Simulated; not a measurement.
# Y on Ir(111): the work function

The potential energy of an electron, averaged over planes parallel to the surface, for a clean slab of Ir(111) and one with Y on its upper face (PBE). Zero is each slab's Fermi level.

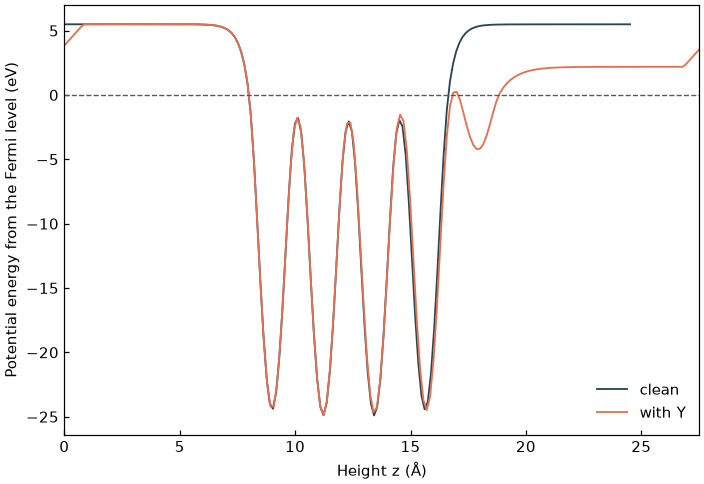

There is one Y atom to 25.5 Å² of surface. Y lowers the work function of the covered face from 5.49 to 2.19 eV; the bare lower face of the same slab stays at 5.50 eV. A drop means that the layer carries a dipole with its positive end outwards, of 0.47 e Å for each adsorbate. The slopes at the cell's edges are the counter-step of the dipole correction.

Values given without a source come from calculations.

What the underlying runs cost (PBE, cutoff 420 eV), all on 4 threads of Arm Neoverse V1, shared host:

| run | formula | atoms | k-mesh | wall time |
| --- | --- | --- | --- | --- |
| relaxation of atoms | Ir | 4 | 12×12×1 | 9.3 s |
| relaxation of atoms and DOS | YIr16 | 17 | 6×6×1 | 4.2 min |
